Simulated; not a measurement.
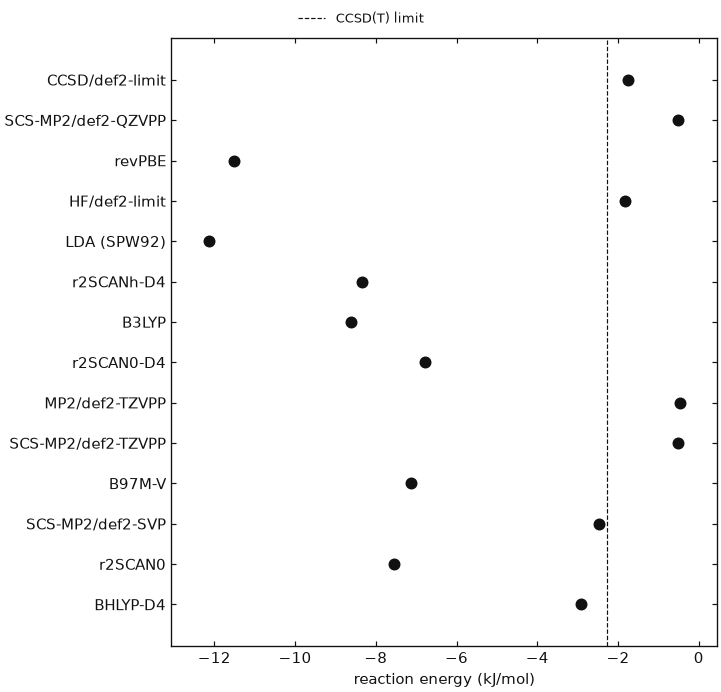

Electronic reaction energy of C₂H₇NTe (CNC[TeH]) + CH₄O (CO) → CH₄OTe (OC[TeH]) + C₂H₇N (CNC) (SMILES in brackets) at several levels (functionals in def2-TZVPP unless a basis is named), isolated molecules at PBE0-D4 triple-zeta geometries, minima by their frequencies, no zero-point or thermal terms. The line is frozen-core CCSD(T) at the basis limit (MP2 extrapolated from triple and quadruple zeta, plus CCSD(T) less MP2 in a smaller set). No dispersion term is added to revPBE, B3LYP and r2SCAN0. The distance of SCS-MP2/def2-QZVPP, MP2/def2-TZVPP, SCS-MP2/def2-TZVPP and SCS-MP2/def2-SVP to the limit includes basis error. Core potentials past Kr.

What do zero-point energy and temperature add?

Answer. Zero-point change 1.3 kJ/mol; at 298.15 K and 1 bar the CCSD(T) limit plus thermal terms gives an enthalpy of reaction of −2.3 and a free energy of −0.6 kJ/mol (harmonic PBE0-D4 modes, ideal gas).

What range do the values span, the line included?

Answer. From −12.1 kJ/mol (LDA (SPW92)) to −0.5 kJ/mol (MP2/def2-TZVPP).

Known limits of this run: outer-core shells are correlated without core-valence functions, which makes the correlated values less sure; spin-orbit coupling is left out, and with Te it can shift these values; one conformer of each flexible molecule.
